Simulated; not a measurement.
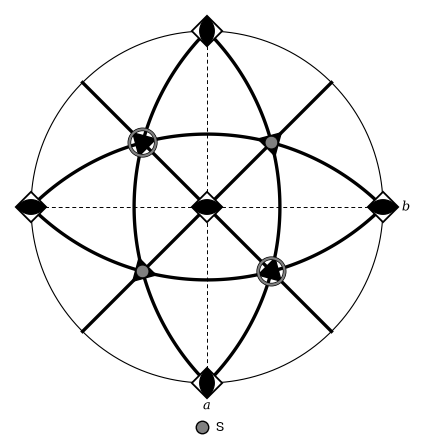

Directions from one magnesium atom at (0, 0, 0) to its bonded neighbours, in stereographic projection down c (filled: above the plane of the page or in it, open: below). Crystal: MgS, coordinates from a relaxation with DFT r2SCAN+D3(BJ), scalar-relativistic, plane waves, PAW; the starting structure was generated, so it need not be a known form of this composition. Geometry calculated from the standardised cell; symmetry tolerance 0.002 Å.

Neighbours are counted up to 3.00 Å for S. The symmetry elements of the site are drawn in: heavy lines are mirror planes (a heavy rim: a mirror in the plane of the page); lens, triangle, square and hexagon are 2-, 3-, 4- and 6-fold axes, a lens in an open square is −4, a triangle in an open hexagon −6; thin dashed diameters join the ends of axes that lie in the page; a small open circle marks inversion.

```cif
data_structure
_symmetry_space_group_name_H-M 'P 1'
_symmetry_Int_Tables_number 1
_cell_length_a 5.6346
_cell_length_b 5.6346
_cell_length_c 5.6346
_cell_angle_alpha 90.000
_cell_angle_beta 90.000
_cell_angle_gamma 90.000
_cell_volume 178.89
loop_
_atom_site_label
_atom_site_type_symbol
_atom_site_fract_x
_atom_site_fract_y
_atom_site_fract_z
_atom_site_occupancy
Mg1 Mg 0.00000 0.00000 0.00000 1
S1 S 0.25000 0.25000 0.75000 1
Mg2 Mg 0.00000 0.50000 0.50000 1
S2 S 0.25000 0.75000 0.25000 1
Mg3 Mg 0.50000 0.00000 0.50000 1
S3 S 0.75000 0.25000 0.25000 1
Mg4 Mg 0.50000 0.50000 0.00000 1
S4 S 0.75000 0.75000 0.75000 1
```

How many neighbours are there, and at what angles?

4: 4 S at 2.44 Å. Angles between bonds: 109° (6×).

What is the site's symmetry in the crystal?

Point group -43m (Td), order 24: three −4 axes, four threefold axes, six mirror planes. In No. 216, F-43m this is Wyckoff position 4a.

Time and hardware: the r2SCAN+D3(BJ) elastic-constant run behind this (2 atoms in its input) needed 3.8 min (wall time) on one thread of Intel Xeon at 2.5 GHz (Skylake/Cascade Lake), with a peak memory of 0.58 GiB. Launch command: `dft run input.yaml --threads 1 --pin off --max-ram 2560MiB --backend cpu --events-out ev --progress --plain --runs-dir out`. The host was shared, so the time is rough. The program was a development build.
